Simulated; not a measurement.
**HfF₂: geometry relaxation (part 1 of 3)**

System: HfF₂ (slab, 3 atoms in the cell).
Method: DFT PBE+D3(BJ), scalar-relativistic, plane waves, PAW, no spin polarisation.

It belongs to a series of runs on one base structure; here: sheet relaxed with its cell in the plane. Figures and captions count atoms from 1; the log counts them from 0 in places.

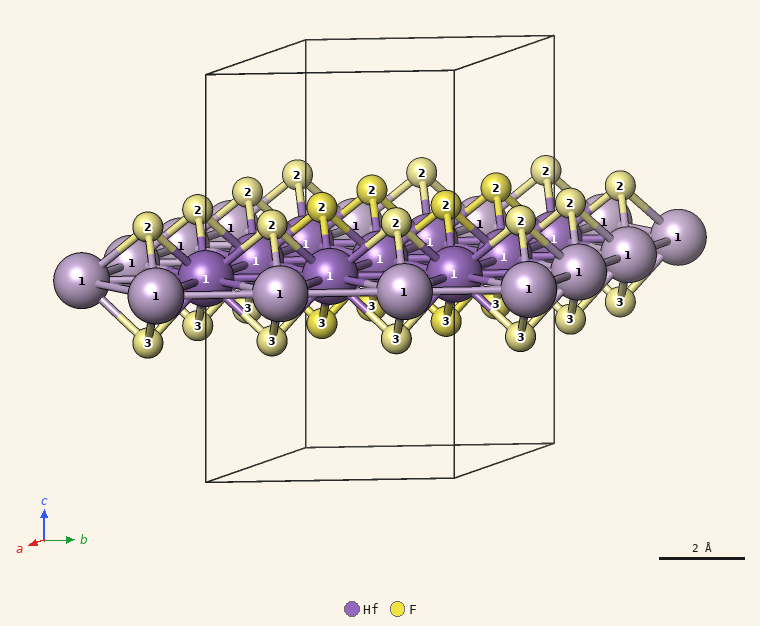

**Figure 1.** The structure as given in the input (ball-and-stick view of the 2 × 2 repeat of the cell, with the vacuum cut short, seen slightly off an axis; neighbours outside the cell are drawn fainter; atoms are numbered from 1 in the order of the input).

## Input
```yaml
crystal:
  lattice:
    - [2.964902, 0.0, 0.0]
    - [-1.482451, 2.56768045, 0.0]
    - [0.0, 0.0, 22.7835144969]
  atoms:
    - { symbol: Hf, position: [0.0, 0.0, 0.5] }
    - { symbol: F, position: [0.33333333, 0.66666667, 0.5610861528] }
    - { symbol: F, position: [0.33333333, 0.66666667, 0.4389138472] }
basis:
  ecutwfc: 420
  fft_grid_basis: typed
kpoints:
  mp_grid: { grid: [15, 15, 1] }
hamiltonian:
  xc: pbe
  dispersion: d3bj
scf:
  occupations: { method: gaussian, width: 0.05 }
output:
  forces: true
  eigenvalues: true
  stress: true
efield:
  axis: 3
  dipole_correction: true
  ramp_width: 0.04
relax:
  adjacent_minimum: "off"
  f_tol: 0.02
  max_steps: 60
  cell: { fix: [c, alpha, beta], stress_tol: 0.05 }
```

Launch command:
```bash
dft run input.yaml --threads 1 --pin off --max-ram 2211MiB --backend cpu --events-out ev --progress --plain --runs-dir out
```

## The program's output
```
Engine: dft, aarch64-unknown-linux-gnu
Pseudopotentials: kind: paw
Pseudopotential: Hf, paw, valence charge 26, recommended cutoff 420 eV (normal), Hf.paw
Pseudopotential: F, paw, valence charge 7, recommended cutoff 420 eV (normal), F.paw
Functional definition: PBE
  parameter kappa = 0.804
  parameter beta = 0.06672455060314922
  exchange = pbe_x(kappa = kappa, mu = beta*pi^2/3)
  correlation = pbe_c(beta = beta)
Crystal: 3 atoms, lattice volume = 173.449 Å³
Basis set: ecut = 420 eV, 3305 PW (Γ), exchange–correlation on 40×40×320 points (8 copies of the dense FFT grid, shifted against one another)
Bands: 24, of which v1, the nominal top of the filled ones, is band 20 counted from 1 (19 counted from 0)
Symmetry: 6 space group operations
k-points: 27 of 225 (time reversal used)
Non-local potential: Hf, projectors of the file, l = 0: 3, l = 1: 2, l = 2: 2, l = 3: 3
Non-local potential: F, projectors of the file, l = 0: 2, l = 1: 2, l = 2: 1
PAW form: soft (Blöchl's): semilocal exchange-correlation on the pseudo side does not see the compensation charge
PAW one-centre angular grid: Hf, 590 points (default); XC on 64 Gauss nodes
PAW one-centre angular grid: F, 110 points (default); XC on 64 Gauss nodes
Initial density: superposition of atomic densities (neutral atoms: chi_scale 0, normalization atom), corrected by the library's trained network
Initial wavefunctions: pseudopotential atomic-orbital guess
Functional: x = pbe(κ = 0.804, μ = 0.2195149727645171), c = pbe(β = 0.06672455060314922)
SCF iter   1: F=—  HF=-17340.855351 eV  |F-HF|=—  |Δ(HF+E_count)|=         —  Δρ=4.35e-3  dr2=3.45e-2  ethr=1.77e-3  p=0.000 e·Å  D=7.20e-14 V/Å  ΔV_dip=-0.00 eV  dr2_dipole=5.69e-10  V_vac-E_F(+/−)=2.27/2.27 eV  ⟨swp⟩=6.5  Hψ=3020  notcnv=0
efield: sawtooth ramp at fractional position 0.9800 (placed from the atoms, in the widest stretch of the axis that holds none; the zero of the levels goes with the place), width 0.0400; the density the first Hamiltonian is built on has a dipole p = 0.000 e·Å; the dipole correction subtracts the counter field D = 7.20e-14 V/Å, which shifts the + side's vacuum level by -0.00 eV against the − side's; the planar-averaged density in the ramp window peaks in size at 3.3e-6 e/Å³
preconditioner: auto → none  [insulator: Δε(μ)=1.085 eV  Ē_g=18.533 eV  σ=0.050 eV  W_gap=1.00  n_scr=14 (ndim 8)  ℏωp=17.4 eV  f_vac=0.774  D(μ)=0.00/eV (n_scr^D=0)  ε∞_Penn≈1.9]
SCF iter   2: F=—  HF=-17340.843082 eV  |F-HF|=—  |Δ(HF+E_count)|=   1.23e-2  Δρ=1.89e-3  dr2=4.63e-3  ethr=8.62e-5  p=-0.000 e·Å  D=-1.72e-5 V/Å  ΔV_dip=0.00 eV  dr2_dipole=1.83e-9  V_vac-E_F(+/−)=2.87/2.87 eV  ⟨swp⟩=2.7  Hψ=1508  notcnv=0
SCF iter   3: F=—  HF=-17340.844098 eV  |F-HF|=—  |Δ(HF+E_count)|=   1.02e-3  Δρ=9.43e-4  dr2=1.16e-3  ethr=1.16e-5  p=0.000 e·Å  D=2.97e-5 V/Å  ΔV_dip=-0.00 eV  dr2_dipole=7.61e-9  V_vac-E_F(+/−)=3.12/3.12 eV  ⟨swp⟩=2.1  Hψ=1133  notcnv=0
SCF iter   4: F=—  HF=-17340.844686 eV  |F-HF|=—  |Δ(HF+E_count)|=   5.88e-4  Δρ=4.25e-4  dr2=2.04e-4  ethr=2.91e-6  p=-0.000 e·Å  D=-2.73e-5 V/Å  ΔV_dip=0.00 eV  dr2_dipole=8.13e-9  V_vac-E_F(+/−)=3.21/3.21 eV  ⟨swp⟩=2.3  Hψ=1166  notcnv=0
SCF iter   5: F=—  HF=-17340.844940 eV  |F-HF|=—  |Δ(HF+E_count)|=   2.54e-4  Δρ=1.13e-4  dr2=1.58e-5  ethr=5.10e-7  p=0.000 e·Å  D=2.07e-5 V/Å  ΔV_dip=-0.00 eV  dr2_dipole=4.40e-9  V_vac-E_F(+/−)=3.23/3.23 eV  ⟨swp⟩=3.0  Hψ=1491  notcnv=0
SCF iter   6: F=—  HF=-17340.844939 eV  |F-HF|=—  |Δ(HF+E_count)|=   7.67e-7  Δρ=3.05e-5  dr2=9.40e-7  ethr=3.95e-8  p=-0.000 e·Å  D=-2.30e-5 V/Å  ΔV_dip=0.00 eV  dr2_dipole=5.55e-9  V_vac-E_F(+/−)=3.24/3.24 eV  ⟨swp⟩=2.2  Hψ=1143  notcnv=0
SCF iter   7: F=—  HF=-17340.844941 eV  |F-HF|=—  |Δ(HF+E_count)|=   1.89e-6  Δρ=8.24e-6  dr2=1.53e-7  ethr=2.35e-9  p=0.000 e·Å  D=3.73e-5 V/Å  ΔV_dip=-0.00 eV  dr2_dipole=1.42e-8  V_vac-E_F(+/−)=3.25/3.25 eV  ⟨swp⟩=2.3  Hψ=1115  notcnv=0
iter 8 did not close the SCF: its close was put off until two iterations running show no level that it waits for move by more than its bar (scf_convergence_deferred on its scf_iter line)
SCF iter   8: F=-17340.844941 eV  HF=-17340.844941 eV  |F-HF|=4.99e-8  |Δ(HF+E_count)|=   7.41e-9  Δρ=5.81e-6  dr2=8.74e-8  ethr=2.50e-10  p=-0.000 e·Å  D=-2.97e-5 V/Å  ΔV_dip=0.00 eV  dr2_dipole=9.11e-9  V_vac-E_F(+/−)=3.25/3.25 eV  ⟨swp⟩=9.7  Hψ=3546  notcnv=0
SCF iter   9: F=-17340.844941 eV  HF=-17340.844941 eV  |F-HF|=6.23e-9  |Δ(HF+E_count)|=   1.31e-8  Δρ=2.67e-6  dr2=1.73e-8  ethr=2.19e-10  p=-0.000 e·Å  D=-1.31e-5 V/Å  ΔV_dip=0.00 eV  dr2_dipole=1.77e-9  V_vac-E_F(+/−)=3.25/3.25 eV  ⟨swp⟩=3.5  Hψ=2336  notcnv=0
SCF 1 converged in 9 iterations: F = -17340.844941 eV  dr2 = 1.73e-8
  greatest PAW one-centre occupation: 0.998 electrons in one spin orbital (limit 2), on the Hf atom at site 0 (counted from 0), in its partial waves of l = 3
relax step   1: F+E_penalty+E_count = -17340.84494129 eV  Δ(F+E_penalty+E_count) = +0.000e0 eV  max|allowed force component| = 7.917e-1 eV/Å  Δτ_max = 0.0000 Å  P = +2.308 GPa  Ω = 173.449 Å³  fix = [c, alpha, beta]  reactions: c +2.031 GPa  (9 SCF iters, dr2 threshold 1.00e-7 eV, accepted)
Crystal: 3 atoms, lattice volume = 182.091 Å³
Basis set: ecut = 420 eV, 3497 PW (Γ), exchange–correlation on 40×40×320 points (8 copies of the dense FFT grid, shifted against one another)
Initial density: handed on by an earlier stage of this run
Initial wavefunctions: those handed on with the density
iter 1 solved again at ethr=7.29e-5 eV; its pass at ethr=3.10e-3 eV (dr2=2.91e-2 eV) is discarded
SCF iter   1: F=—  HF=-17340.931614 eV  |F-HF|=—  |Δ(HF+E_count)|=         —  Δρ=2.66e-3  dr2=3.14e-2  ethr=7.29e-5  p=-0.000 e·Å  D=-1.31e-5 V/Å  ΔV_dip=0.00 eV  dr2_dipole=2.39e-9  V_vac-E_F(+/−)=3.15/3.15 eV  ⟨swp⟩=2.3  Hψ=3923  notcnv=0
efield: sawtooth ramp at fractional position 0.9800 (handed on by an earlier solve), width 0.0400; the density the first Hamiltonian is built on has a dipole p = -0.000 e·Å; the dipole correction subtracts the counter field D = -1.31e-5 V/Å, which shifts the + side's vacuum level by +0.00 eV against the − side's; the planar-averaged density in the ramp window peaks in size at 3.0e-7 e/Å³
preconditioner: auto → none  [insulator: Δε(μ)=0.967 eV  Ē_g=18.149 eV  σ=0.050 eV  W_gap=1.00  n_scr=14 (ndim 8)  ℏωp=17.0 eV  f_vac=0.775  D(μ)=0.00/eV (n_scr^D=0)  ε∞_Penn≈1.9]
SCF iter   2: F=—  HF=-17340.920111 eV  |F-HF|=—  |Δ(HF+E_count)|=   1.15e-2  Δρ=1.54e-3  dr2=2.45e-3  ethr=7.29e-5  p=0.000 e·Å  D=2.14e-5 V/Å  ΔV_dip=-0.00 eV  dr2_dipole=3.56e-9  V_vac-E_F(+/−)=3.56/3.56 eV  ⟨swp⟩=2.3  Hψ=955  notcnv=0
SCF iter   3: F=—  HF=-17340.920001 eV  |F-HF|=—  |Δ(HF+E_count)|=   1.10e-4  Δρ=8.98e-4  dr2=1.07e-3  ethr=6.11e-6  p=-0.000 e·Å  D=-1.89e-5 V/Å  ΔV_dip=0.00 eV  dr2_dipole=5.32e-9  V_vac-E_F(+/−)=3.55/3.55 eV  ⟨swp⟩=2.0  Hψ=1342  notcnv=0
SCF iter   4: F=—  HF=-17340.919813 eV  |F-HF|=—  |Δ(HF+E_count)|=   1.88e-4  Δρ=2.83e-4  dr2=6.99e-5  ethr=2.68e-6  p=0.000 e·Å  D=1.26e-5 V/Å  ΔV_dip=-0.00 eV  dr2_dipole=9.70e-10  V_vac-E_F(+/−)=3.57/3.57 eV  ⟨swp⟩=2.0  Hψ=860  notcnv=0
SCF iter   5: F=—  HF=-17340.919846 eV  |F-HF|=—  |Δ(HF+E_count)|=   3.31e-5  Δρ=5.23e-5  dr2=2.48e-6  ethr=1.75e-7  p=-0.000 e·Å  D=-3.49e-5 V/Å  ΔV_dip=0.00 eV  dr2_dipole=1.63e-8  V_vac-E_F(+/−)=3.57/3.57 eV  ⟨swp⟩=2.0  Hψ=1188  notcnv=0
SCF iter   6: F=—  HF=-17340.919847 eV  |F-HF|=—  |Δ(HF+E_count)|=   7.46e-7  Δρ=1.84e-5  dr2=7.73e-7  ethr=7.50e-10  p=0.000 e·Å  D=8.25e-5 V/Å  ΔV_dip=-0.00 eV  dr2_dipole=7.05e-8  V_vac-E_F(+/−)=3.57/3.57 eV  ⟨swp⟩=8.9  Hψ=3592  notcnv=0
SCF iter   7: F=—  HF=-17340.919847 eV  |F-HF|=—  |Δ(HF+E_count)|=   3.22e-8  Δρ=1.57e-5  dr2=6.85e-7  ethr=7.50e-10  p=-0.000 e·Å  D=-7.67e-5 V/Å  ΔV_dip=0.00 eV  dr2_dipole=7.05e-8  V_vac-E_F(+/−)=3.57/3.57 eV  ⟨swp⟩=8.8  Hψ=3344  notcnv=0
iter 8 did not close the SCF: its close was put off until two iterations running show no level that it waits for move by more than its bar (scf_convergence_deferred on its scf_iter line)
SCF iter   8: F=-17340.919846 eV  HF=-17340.919846 eV  |F-HF|=1.41e-7  |Δ(HF+E_count)|=   1.25e-7  Δρ=7.00e-6  dr2=1.29e-7  ethr=7.50e-10  p=-0.000 e·Å  D=-3.02e-5 V/Å  ΔV_dip=0.00 eV  dr2_dipole=1.24e-8  V_vac-E_F(+/−)=3.57/3.57 eV  ⟨swp⟩=3.4  Hψ=2485  notcnv=0
SCF iter   9: F=-17340.919846 eV  HF=-17340.919846 eV  |F-HF|=7.12e-9  |Δ(HF+E_count)|=   2.96e-8  Δρ=1.59e-6  dr2=6.90e-9  ethr=3.22e-10  p=-0.000 e·Å  D=-4.80e-6 V/Å  ΔV_dip=0.00 eV  dr2_dipole=7.11e-10  V_vac-E_F(+/−)=3.57/3.57 eV  ⟨swp⟩=2.9  Hψ=2330  notcnv=0
SCF 2 converged in 9 iterations: F = -17340.919846 eV  dr2 = 6.90e-9
relax step   2: F+E_penalty+E_count = -17340.91984642 eV  Δ(F+E_penalty+E_count) = -7.491e-2 eV  max|allowed force component| = 9.806e-2 eV/Å  Δτ_max = 0.0258 Å  P = -0.006 GPa  Ω = 182.091 Å³  energy of the carried Pulay correction = -7.960e-3 eV  fix = [c, alpha, beta]  reactions: c +0.171 GPa  (9 SCF iters, dr2 threshold 3.00e-7 eV, accepted)
Crystal: 3 atoms, lattice volume = 180.654 Å³
Basis set: ecut = 420 eV, 3473 PW (Γ), exchange–correlation on 40×40×320 points (8 copies of the dense FFT grid, shifted against one another)
iter 1 solved again at ethr=2.93e-6 eV; its pass at ethr=3.10e-3 eV (dr2=1.17e-3 eV) is discarded
SCF iter   1: F=—  HF=-17340.922850 eV  |F-HF|=—  |Δ(HF+E_count)|=         —  Δρ=7.89e-4  dr2=1.24e-3  ethr=2.93e-6  p=-0.000 e·Å  D=-4.80e-6 V/Å  ΔV_dip=0.00 eV  dr2_dipole=5.85e-10  V_vac-E_F(+/−)=3.58/3.58 eV  ⟨swp⟩=3.0  Hψ=3524  notcnv=0
efield: sawtooth ramp at fractional position 0.9800 (handed on by an earlier solve), width 0.0400; the density the first Hamiltonian is built on has a dipole p = -0.000 e·Å; the dipole correction subtracts the counter field D = -4.80e-6 V/Å, which shifts the + side's vacuum level by +0.00 eV against the − side's; the planar-averaged density in the ramp window peaks in size at 1.7e-7 e/Å³
preconditioner: auto → none  [insulator: Δε(μ)=1.156 eV  Ē_g=18.115 eV  σ=0.050 eV  W_gap=1.00  n_scr=14 (ndim 8)  ℏωp=17.0 eV  f_vac=0.772  D(μ)=0.00/eV (n_scr^D=0)  ε∞_Penn≈1.9]
SCF iter   2: F=—  HF=-17340.922473 eV  |F-HF|=—  |Δ(HF+E_count)|=   3.77e-4  Δρ=4.67e-4  dr2=1.80e-4  ethr=2.93e-6  p=0.000 e·Å  D=1.23e-5 V/Å  ΔV_dip=-0.00 eV  dr2_dipole=1.18e-9  V_vac-E_F(+/−)=3.64/3.64 eV  ⟨swp⟩=2.0  Hψ=852  notcnv=0
SCF iter   3: F=—  HF=-17340.922446 eV  |F-HF|=—  |Δ(HF+E_count)|=   2.71e-5  Δρ=2.17e-4  dr2=6.00e-5  ethr=4.49e-7  p=-0.000 e·Å  D=-8.82e-6 V/Å  ΔV_dip=0.00 eV  dr2_dipole=1.28e-9  V_vac-E_F(+/−)=3.63/3.63 eV  ⟨swp⟩=2.0  Hψ=1080  notcnv=0
SCF iter   4: F=—  HF=-17340.922439 eV  |F-HF|=—  |Δ(HF+E_count)|=   7.12e-6  Δρ=9.21e-5  dr2=6.71e-6  ethr=1.50e-7  p=0.000 e·Å  D=5.39e-6 V/Å  ΔV_dip=-0.00 eV  dr2_dipole=1.20e-10  V_vac-E_F(+/−)=3.63/3.63 eV  ⟨swp⟩=2.0  Hψ=811  notcnv=0
SCF iter   5: F=—  HF=-17340.922441 eV  |F-HF|=—  |Δ(HF+E_count)|=   1.95e-6  Δρ=2.55e-5  dr2=6.61e-7  ethr=1.68e-8  p=-0.000 e·Å  D=-2.11e-5 V/Å  ΔV_dip=0.00 eV  dr2_dipole=6.00e-9  V_vac-E_F(+/−)=3.63/3.63 eV  ⟨swp⟩=2.0  Hψ=1032  notcnv=0
SCF iter   6: F=-17340.922441 eV  HF=-17340.922441 eV  |F-HF|=3.00e-8  |Δ(HF+E_count)|=   7.37e-8  Δρ=5.56e-6  dr2=4.59e-8  ethr=7.50e-10  p=0.000 e·Å  D=1.89e-5 V/Å  ΔV_dip=-0.00 eV  dr2_dipole=3.25e-9  V_vac-E_F(+/−)=3.63/3.63 eV  ⟨swp⟩=7.3  Hψ=3224  notcnv=0
SCF 3 converged in 6 iterations: F = -17340.922441 eV  dr2 = 4.59e-8
relax step   3: F+E_penalty+E_count = -17340.92244124 eV  Δ(F+E_penalty+E_count) = -2.595e-3 eV  max|allowed force component| = 3.146e-2 eV/Å  Δτ_max = 0.0160 Å  P = -0.016 GPa  Ω = 180.654 Å³  energy of the carried Pulay correction = -6.663e-3 eV  fix = [c, alpha, beta]  reactions: c -0.139 GPa  (6 SCF iters, dr2 threshold 3.00e-7 eV, accepted)
Crystal: 3 atoms, lattice volume = 181.035 Å³
iter 1 solved again at ethr=1.82e-7 eV; its pass at ethr=3.10e-3 eV (dr2=7.28e-5 eV) is discarded
SCF iter   1: F=—  HF=-17340.922317 eV  |F-HF|=—  |Δ(HF+E_count)|=         —  Δρ=2.01e-4  dr2=7.74e-5  ethr=1.82e-7  p=0.000 e·Å  D=1.89e-5 V/Å  ΔV_dip=-0.00 eV  dr2_dipole=5.59e-9  V_vac-E_F(+/−)=3.63/3.63 eV  ⟨swp⟩=3.0  Hψ=3526  notcnv=0
efield: sawtooth ramp at fractional position 0.9800 (handed on by an earlier solve), width 0.0400; the density the first Hamiltonian is built on has a dipole p = 0.000 e·Å; the dipole correction subtracts the counter field D = 1.89e-5 V/Å, which shifts the + side's vacuum level by -0.00 eV against the − side's; the planar-averaged density in the ramp window peaks in size at 1.8e-7 e/Å³
preconditioner: auto → none  [insulator: Δε(μ)=1.173 eV  Ē_g=18.125 eV  σ=0.050 eV  W_gap=1.00  n_scr=14 (ndim 8)  ℏωp=17.0 eV  f_vac=0.773  D(μ)=0.00/eV (n_scr^D=0)  ε∞_Penn≈1.9]
SCF iter   2: F=—  HF=-17340.922285 eV  |F-HF|=—  |Δ(HF+E_count)|=   3.21e-5  Δρ=1.14e-4  dr2=1.04e-5  ethr=1.82e-7  p=-0.000 e·Å  D=-3.39e-5 V/Å  ΔV_dip=0.00 eV  dr2_dipole=7.96e-9  V_vac-E_F(+/−)=3.61/3.61 eV  ⟨swp⟩=2.3  Hψ=996  notcnv=0
SCF iter   3: F=—  HF=-17340.922279 eV  |F-HF|=—  |Δ(HF+E_count)|=   6.38e-6  Δρ=5.45e-5  dr2=3.87e-6  ethr=2.60e-8  p=0.000 e·Å  D=2.23e-5 V/Å  ΔV_dip=-0.00 eV  dr2_dipole=9.70e-9  V_vac-E_F(+/−)=3.62/3.62 eV  ⟨swp⟩=2.0  Hψ=1080  notcnv=0
SCF iter   4: F=—  HF=-17340.922278 eV  |F-HF|=—  |Δ(HF+E_count)|=   4.82e-7  Δρ=2.21e-5  dr2=3.02e-7  ethr=9.67e-9  p=-0.000 e·Å  D=-1.82e-5 V/Å  ΔV_dip=0.00 eV  dr2_dipole=1.29e-9  V_vac-E_F(+/−)=3.62/3.62 eV  ⟨swp⟩=2.0  Hψ=830  notcnv=0
SCF iter   5: F=—  HF=-17340.922279 eV  |F-HF|=—  |Δ(HF+E_count)|=   2.99e-7  Δρ=1.12e-5  dr2=3.06e-7  ethr=1.55e-10  p=0.000 e·Å  D=4.55e-5 V/Å  ΔV_dip=-0.00 eV  dr2_dipole=3.10e-8  V_vac-E_F(+/−)=3.62/3.62 eV  ⟨swp⟩=7.9  Hψ=3473  notcnv=0
SCF iter   6: F=-17340.922278 eV  HF=-17340.922278 eV  |F-HF|=2.09e-9  |Δ(HF+E_count)|=   5.81e-8  Δρ=1.99e-6  dr2=3.88e-9  ethr=1.55e-10  p=-0.000 e·Å  D=-1.11e-5 V/Å  ΔV_dip=0.00 eV  dr2_dipole=1.52e-10  V_vac-E_F(+/−)=3.62/3.62 eV  ⟨swp⟩=3.4  Hψ=2955  notcnv=0
SCF 4 converged in 6 iterations: F = -17340.922278 eV  dr2 = 3.88e-9
relax step   4: F+E_penalty+E_count = -17340.92227845 eV  Δ(F+E_penalty+E_count) = +1.628e-4 eV  max|allowed force component| = 1.285e-3 eV/Å  Δτ_max = 0.0041 Å  P = -0.017 GPa  Ω = 181.035 Å³  energy of the carried Pulay correction = -7.008e-3 eV  fix = [c, alpha, beta]  reactions: c -0.060 GPa  (6 SCF iters, dr2 threshold 6.18e-8 eV, accepted)
Basis set: ecut = 420 eV, 3497 PW (Γ), exchange–correlation on 48×48×320 points (8 copies of the dense FFT grid, shifted against one another)
Initial wavefunctions: pseudopotential atomic-orbital guess (no wavefunctions were taken with the density)
iter 1 solved again at ethr=1.17e-7 eV; its pass at ethr=3.10e-3 eV (dr2=4.70e-5 eV) is discarded
```

Timing: the run behind this (3 atoms in its input) took 2.6 min of wall time on one thread of Arm Neoverse N1, with a peak memory of 0.45 GiB. The host was shared with other jobs. The program was a development build.
